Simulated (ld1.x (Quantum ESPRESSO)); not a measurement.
# An ultrasoft potential for erbium, from input to tests

Aim: build the potential from the settings below, then test how well it stands in for the atom: other configurations, scattering, ghost states and the plane-wave cutoff that it needs.

Program: ld1.x (Quantum ESPRESSO) 7.5. Reference atom: PBE, scalar-relativistic, spherical and spin-unpolarised. All values are calculated.

## Step 1: The design

The settings as typed:

| Quantity | Value |
| --- | --- |
| element | erbium (Er, Z = 68) |
| type | ultrasoft |
| frozen core | [Kr] |
| valence charge | 32 |
| reference configuration | 4d10 4f12 5s2 5p6 5d0 6s1 6p0 (charge +1) |
| partial waves | 5s (bound): rcut 1.80, rcutus 2.35 bohr; 6s (bound): rcut 1.80, rcutus 2.35 bohr; 5p (bound): rcut 2.05, rcutus 2.20 bohr; 6p (bound, empty): rcut 2.05, rcutus 2.20 bohr; 4d (bound): rc 0.80 bohr; 5d (bound, empty): rc 0.80 bohr; 4f (bound): rcut 1.15, rcutus 1.50 bohr; 4f channel at -0.2 Ry: rcut 1.15, rcutus 1.50 bohr |
| local potential | all-electron potential smoothed inside 0.75 bohr (lloc = -1) |
| core correction | not asked for |
| augmentation charge | PSQ, radius 0.75 bohr |

## Step 2: The generation run

File Er.in:

```
 &input
   title='Er', zed=68., rel=1, dft='PBE', iswitch=3,
   config='[Xe] 4f12 5d0 6s1 6p0',
   nld=4, rlderiv=2.55, eminld=-15.0, emaxld=5.0, deld=0.04
 /
 &inputp
   pseudotype=3, tm=.true., lloc=-1, rcloc=0.75,
   nlcc=.false.,
   which_augfun='PSQ', rmatch_augfun=0.75,
   file_pseudopw='Er.UPF', file_wfcaegen='ae.wfc', file_wfcncgen='nc.wfc', file_beta='beta', file_chi='chi', file_wfcusgen='us.wfc'
 /
8
5S  1  0   2.00   0.00  1.80  2.35  0.0
6S  2  0   1.00   0.00  1.80  2.35  0.0
5P  2  1   6.00   0.00  2.05  2.20  0.0
6P  3  1   0.00   0.00  2.05  2.20  0.0
4D  3  2  10.00   0.00  0.80  0.80  0.0
5D  4  2   0.00   0.00  0.80  0.80  0.0
4F  4  3  12.00   0.00  1.15  1.50  0.0
4F  4  3   0.00  -0.20  1.15  1.50  0.0
 &test
   configts(1)='4d10 4f12 5s2 5p6 5d0 6s1 6p0'
 /
```

On the command line:

```sh
$ ld1.x < Er.in > Er.out
```

What the program wrote to Er.out (without the banner and most projector matrices):

```text
     Program LD1 v.7.5
     --------------------------- All-electron run ----------------------------

     Er
     scalar relativistic calculation

     atomic number is 68.00
     dft =PBE   lsd =0 sic =0 latt =0  beta=0.20 tr2=1.0E-14
     Exchange-correlation= PBE
                           (   1   4   3   4   0   0   0)
     mesh =1267 r(mesh) = 100.03222 a.u. xmin = -7.00 dx = 0.01250
     1 Ry =  13.60569312 eV, c = 137.03599908

     n l     nl                  e(Ry)          e(Ha)          e(eV)
     1 0     1S 1( 2.00)     -4217.6249     -2108.8125    -57383.7103
     2 0     2S 1( 2.00)      -708.9390      -354.4695     -9645.6065
     2 1     2P 1( 6.00)      -627.0255      -313.5127     -8531.1164
     3 0     3S 1( 2.00)      -159.2179       -79.6090     -2166.2702
     3 1     3P 1( 6.00)      -134.3052       -67.1526     -1827.3153
     4 0     4S 1( 2.00)       -31.7926       -15.8963      -432.5599
     4 1     4P 1( 6.00)       -23.6017       -11.8009      -321.1176
     3 2     3D 1(10.00)      -103.1460       -51.5730     -1403.3724
     5 0     5S 1( 2.00)        -4.3007        -2.1504       -58.5144
     5 1     5P 1( 6.00)        -2.4271        -1.2135       -33.0224
     4 2     4D 1(10.00)       -12.6357        -6.3178      -171.9174
     4 3     4F 1(12.00)        -0.7143        -0.3571        -9.7182
     5 2     5D 1( 0.00)        -0.4899        -0.2450        -6.6658
     6 0     6S 1( 1.00)        -0.6657        -0.3329        -9.0578
     6 1     6P 1( 0.00)        -0.4027        -0.2014        -5.4792

     final scf error:  5.9E-15 reached in  38 iterations

     Etot =  -26172.276656 Ry,  -13086.138328 Ha, -356091.964506 eV

     Ekin =   28379.108311 Ry,   14189.554156 Ha,  386117.438784 eV
     Encl =  -64204.473414 Ry,  -32102.236707 Ha, -873546.362393 eV
     Eh   =   10208.063455 Ry,    5104.031728 Ha,  138887.778750 eV
     Exc  =    -554.975008 Ry,    -277.487504 Ha,   -7550.819648 eV

     normalization and overlap integrals

     s(1S/1S) =  1.000000  <r> =   0.0204  <r2> =    0.0006  r(max) =   0.0128
     s(2S/2S) =  1.000000  <r> =   0.0865  <r2> =    0.0088  r(max) =   0.0728
     s(2P/2P) =  1.000000  <r> =   0.0767  <r2> =    0.0072  r(max) =   0.0596
     s(3S/3S) =  1.000000  <r> =   0.2253  <r2> =    0.0580  r(max) =   0.2081
     s(3P/3P) =  1.000000  <r> =   0.2245  <r2> =    0.0584  r(max) =   0.2030
     s(4S/4S) =  1.000000  <r> =   0.5081  <r2> =    0.2915  r(max) =   0.4750
     s(4P/4P) =  1.000000  <r> =   0.5391  <r2> =    0.3307  r(max) =   0.4931
     s(3D/3D) =  1.000000  <r> =   0.2038  <r2> =    0.0487  r(max) =   0.1662
     s(5S/5S) =  1.000000  <r> =   1.2530  <r2> =    1.7697  r(max) =   1.1113
     s(5P/5P) =  1.000000  <r> =   1.4933  <r2> =    2.5435  r(max) =   1.2751
     s(4D/4D) =  1.000000  <r> =   0.5838  <r2> =    0.3958  r(max) =   0.5120
     s(4F/4F) =  1.000000  <r> =   0.8269  <r2> =    0.9480  r(max) =   0.5120
     s(5D/5D) =  1.000000  <r> =   2.8009  <r2> =    9.5671  r(max) =   1.9748
     s(6S/6S) =  1.000000  <r> =   3.6284  <r2> =   14.8440  r(max) =   3.1361
     s(6P/6P) =  1.000000  <r> =   4.7553  <r2> =   25.4983  r(max) =   4.1288

     ------------------------ End of All-electron run ------------------------

     --------------------- Generating US pseudopotential ---------------------

      Generating local potential from pseudized AE potential:
      Matching radius rcloc =   0.7500

      Local pseudo, rcloc= 0.745 Estimated cut-off energy=    44.53 Ry
      Wfc-us  5S rcutus= 2.353  Estimated cut-off energy=    10.32 Ry
      Wfc-us  6S rcutus= 2.353  Estimated cut-off energy=    21.12 Ry
      Wfc-us  5P rcutus= 2.183  Estimated cut-off energy=    17.62 Ry
      Wfc-us  6P rcutus= 2.183  Estimated cut-off energy=    31.80 Ry

      Wfc   4D  rcut= 0.803  Using Troullier-Martins method

      Wfc   5D  rcut= 0.803  Using Troullier-Martins method
      Wfc-us  4F rcutus= 1.500  Estimated cut-off energy=    70.98 Ry
      Wfc-us  4F rcutus= 1.500  Estimated cut-off energy=    89.11 Ry

     Q pseudized with Bessel functions
     Expected ecutrho=    1025.8483 due to l1=  2   l2=  3

     ------------------- End of pseudopotential generation -------------------

     [... the all-electron block is printed once more ...]


     Computing logarithmic derivative in   2.55171

       Warning: n=4, l=2 expected 1 nodes, found 2
       Setting wfc to zero for this iteration
       (This warning will only be printed once per wavefunction)

       Zero norm: self consistency problem; state:  5 (l=  2, j=0.0)
     Computing logarithmic derivative in   2.55171
     Computing the partial wave expansion
     R is outside the sphere for l=    0 j= 0.00
     R is outside the sphere for l=    0 j= 0.00
     R is outside the sphere for l=    1 j= 0.00
     R is outside the sphere for l=    1 j= 0.00
     R is outside the sphere for l=    2 j= 0.00
     R is outside the sphere for l=    2 j= 0.00
     R is outside the sphere for l=    3 j= 0.00
     R is outside the sphere for l=    3 j= 0.00

     ---------------------- Testing the pseudopotential ----------------------

     Er
     scalar relativistic calculation

     atomic number is 68.00   valence charge is 32.00
     dft =PBE   lsd =0 sic =0 latt =0  beta=0.20 tr2=1.0E-14
     mesh =1267 r(mesh) = 100.03222 xmin = -7.00 dx = 0.01250

     n l     nl             e AE (Ry)        e PS (Ry)    De AE-PS (Ry)
     3 2     4D   1(10.00)      -12.63570      -12.63582        0.00012
     4 3     4F   1(12.00)       -0.71428       -0.71419       -0.00008
     1 0     5S   1( 2.00)       -4.30073       -4.30075        0.00002
     2 1     5P   1( 6.00)       -2.42710       -2.42712        0.00003
     4 2     5D   1( 0.00)       -0.48993       -0.48993        0.00000
     2 0     6S   1( 1.00)       -0.66574       -0.66574       -0.00000
     3 1     6P   1( 0.00)       -0.40271       -0.40271       -0.00000

     eps = 1.4E-15  iter =  8

     Etot =  -26172.276656 Ry,  -13086.138328 Ha, -356091.964506 eV
     Etotps = -1102.475310 Ry,    -551.237655 Ha,  -14999.940749 eV

     Ekin =     397.088610 Ry,     198.544305 Ha,    5402.665764 eV
     Encl =   -2813.858070 Ry,   -1406.929035 Ha,  -38284.489390 eV
     Ehrt =     966.418240 Ry,     483.209120 Ha,   13148.790004 eV
     Ecxc =     -73.329763 Ry,     -36.664882 Ha,    -997.702255 eV
     Epseu=     421.205673 Ry,     210.602836 Ha,    5730.795127 eV

     ---------------------- End of pseudopotential test ----------------------
```

Run time: 2.2 s. Hardware: 1 thread, shared host. This counts the later configuration tests of the new file too.

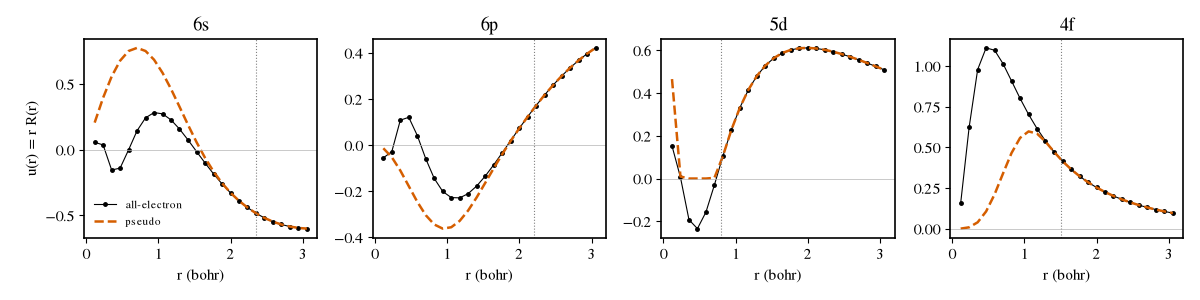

All-electron and pseudo partial waves (6s, 6p, 5d, 4f), with the matching radii dotted. The curves join 26 sampled radii, too few to resolve the innermost nodes.

## Step 3: Testing the new file in other configurations

File Er.test.in:

```
 &input
   title='Er', zed=68., rel=1, dft='PBE', iswitch=2,
   config='[Xe] 4f12 5d0 6s1 6p0'
 /
 &test
   file_pseudo='Er.UPF', nconf=8,
   configts(1)='4d10 4f12 5s2 5p6 5d0 6s1 6p0',
   configts(2)='4d10 4f12 5s2 5p6 5d0 6s2 6p0',
   configts(3)='4d10 4f12 5s2 5p6 5d0 6s0 6p0',
   configts(4)='4d10 4f11 5s2 5p6 5d0 6s0 6p0',
   configts(5)='4d9 4f12 5s2 5p6 5d0 6s2 6p0',
   configts(6)='4d10 4f12 5s2 5p6 5d1 6s0 6p0',
   configts(7)='4d10 4f12 5s2 5p6 5d0.5 6s1.5 6p0',
   configts(8)='4d10 4f11 5s2 5p6 5d1 6s2 6p0'
 /
```

On the command line:

```sh
$ ld1.x < Er.test.in > Er.test.out
```

Er.test.out, the pseudopotential blocks, each with the warnings that came before it:

```text
     Warning: n=4, l=2 expected 1 nodes, found 2
     ---------------------- Testing the pseudopotential ----------------------

     Er
     scalar relativistic calculation

     atomic number is 68.00   valence charge is 32.00
     dft =PBE   lsd =0 sic =0 latt =0  beta=0.20 tr2=1.0E-14
     mesh =1267 r(mesh) = 100.03222 xmin = -7.00 dx = 0.01250

     n l     nl             e AE (Ry)        e PS (Ry)    De AE-PS (Ry)
     3 2     4D   1(10.00)      -12.63570      -12.63582        0.00012
     4 3     4F   1(12.00)       -0.71428       -0.71419       -0.00008
     1 0     5S   1( 2.00)       -4.30073       -4.30075        0.00002
     2 1     5P   1( 6.00)       -2.42710       -2.42712        0.00003
     4 2     5D   1( 0.00)       -0.48993       -0.48993        0.00000
     2 0     6S   1( 1.00)       -0.66574       -0.66574       -0.00000
     3 1     6P   1( 0.00)       -0.40271       -0.40271       -0.00000

     eps = 3.4E-15  iter =  8

     Etot =  -26172.276656 Ry,  -13086.138328 Ha, -356091.964506 eV
     Etotps = -1102.475310 Ry,    -551.237655 Ha,  -14999.940745 eV

     Ekin =     397.088611 Ry,     198.544306 Ha,    5402.665785 eV
     Encl =   -2813.858070 Ry,   -1406.929035 Ha,  -38284.489393 eV
     Ehrt =     966.418240 Ry,     483.209120 Ha,   13148.790002 eV
     Ecxc =     -73.329763 Ry,     -36.664882 Ha,    -997.702255 eV
     Epseu=     421.205672 Ry,     210.602836 Ha,    5730.795115 eV

     ---------------------- End of pseudopotential test ----------------------

     ---------------------- Testing the pseudopotential ----------------------

     Er
     [...]
     n l     nl             e AE (Ry)        e PS (Ry)    De AE-PS (Ry)
     3 2     4D   1(10.00)      -12.15288      -12.15331        0.00043
     4 3     4F   1(12.00)       -0.23043       -0.23038       -0.00004
     1 0     5S   1( 2.00)       -3.81161       -3.81149       -0.00012
     2 1     5P   1( 6.00)       -1.93906       -1.93899       -0.00007
     4 2     5D   1( 0.00)       -0.06717       -0.06717        0.00000
     2 0     6S   1( 2.00)       -0.28155       -0.28155        0.00000
     3 1     6P   1( 0.00)       -0.08328       -0.08328       -0.00001

     eps = 7.2E-15  iter = 12

     Etot =  -26172.745710 Ry,  -13086.372855 Ha, -356098.346315 eV
     Etotps = -1102.944569 Ry,    -551.472284 Ha,  -15006.325336 eV
     dEtot_ae =      -0.469054 Ry
     dEtot_ps =      -0.469259 Ry,   Delta E=       0.000204 Ry

     [...]
     ---------------------- End of pseudopotential test ----------------------

     ---------------------- Testing the pseudopotential ----------------------

     Er
     [...]
     n l     nl             e AE (Ry)        e PS (Ry)    De AE-PS (Ry)
     3 2     4D   1(10.00)      -13.20226      -13.20160       -0.00065
     4 3     4F   1(12.00)       -1.28158       -1.28143       -0.00015
     1 0     5S   1( 2.00)       -4.87461       -4.87500        0.00039
     2 1     5P   1( 6.00)       -2.99670       -2.99696        0.00027
     4 2     5D   1( 0.00)       -0.99065       -0.99065        0.00000
     2 0     6S   1( 0.00)       -1.09388       -1.09388        0.00000
     3 1     6P   1( 0.00)       -0.75666       -0.75659       -0.00007

     eps = 2.9E-16  iter = 12

     Etot =  -26171.398004 Ry,  -13085.699002 Ha, -356080.009848 eV
     Etotps = -1101.596292 Ry,    -550.798146 Ha,  -14987.981091 eV
     dEtot_ae =       0.878651 Ry
     dEtot_ps =       0.879018 Ry,   Delta E=      -0.000367 Ry

     [...]
     ---------------------- End of pseudopotential test ----------------------
```

5 tests gave no usable energy difference (4d10 4f11 5s2 5p6 5d0 6s0 6p0; 4d9 4f12 5s2 5p6 5d0 6s2 6p0; 4d10 4f12 5s2 5p6 5d1 6s0 6p0; 4d10 4f12 5s2 5p6 5d0.5 6s1.5 6p0; others); the test run stopped with "negative rho".

The tests as a table, with energies relative to 4d10 4f12 5s2 5p6 5d0 6s1 6p0.

| valence configuration | charge | ΔE all-electron (eV) | error AE − PS (meV) |
| --- | --- | --- | --- |
| 4d10 4f12 5s2 5p6 5d0 6s2 6p0 | 0 | -6.382 | +2.8 |
| 4d10 4f12 5s2 5p6 5d0 6s0 6p0 | +2 | 11.955 | -5.0 |

## Step 4: Scattering by logarithmic derivatives

Taken from the files of the generation run. The phase is arctan(r·u′/u) with u = r·R, unwrapped, with energies in Ry. A pole is an energy at which the radial function vanishes at the test radius. The pseudo phase is shifted by a multiple of π to meet the all-electron one at the reference energy. Levels narrower than the energy grid can be missing from the poles. Left out: s, p, where the overlap operator is not positive , so their phases aren't trusted. The last column is the largest difference on the grid between −1 and +1 Ry.

| channel | radius (bohr) | reference (Ry) | poles AE | poles PS | window around the reference with phases within 0.05 rad (Ry) | largest difference near zero (rad) |
| --- | --- | --- | --- | --- | --- | --- |
| d | 2.55 | -0.49 | 0.76 | 1.34 | not even at the reference energy | 0.522 |
| f | 2.55 | -0.71 | -0.66, 4.26 | -0.66, 4.28 | the whole range | 0.000 |

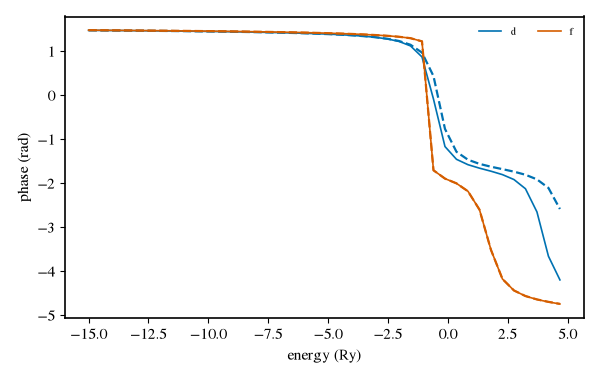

All-electron (solid) and pseudo (dashed) phases against energy.

## Step 5: Plane-wave convergence, by spherical Bessel functions

This step uses the generator's waves and projectors in a separate script. Basis: spherical Bessel functions vanishing at 20 bohr, q² up to the cutoff; potential fixed at the reference.

No cutoffs are read. The overlap operator is not positive in s, p (lowest eigenvalue -0.411), so the test is not defined there. The ghost test is not conclusive.

## Step 6: Outcome

| quantity | value |
| --- | --- |
| cutoffs | not determined |
| bound ghosts | not determined |
| largest test error (AE − PS) | -5.0 meV, for 4d10 4f12 5s2 5p6 5d0 6s0 6p0 (5 tests unsolved) |
| largest phase difference near zero energy, channels read | 0.522 rad |
| lowest eigenvalue of the overlap (Bessel basis) | -0.411 (p) |
| density cutoff estimated by the generator | 1026 Ry |

What this shows: The overlap operator is not positive definite in s, p, so a plane-wave run would break down once the basis is large enough. The worst unpolarised test, 4d10 4f12 5s2 5p6 5d0 6s0 6p0, is off by 5.0 meV on 12.0 eV; by total energies transferability rates as very good where solved. The test run broke off, so later configurations gave nothing; the verdict rests on few tests. No cutoffs are read. Ghosts could not be judged. Of the channels read, d scatters worst near zero energy, by up to 0.52 rad. These are tests on the free atom; a crystal test is still owed.
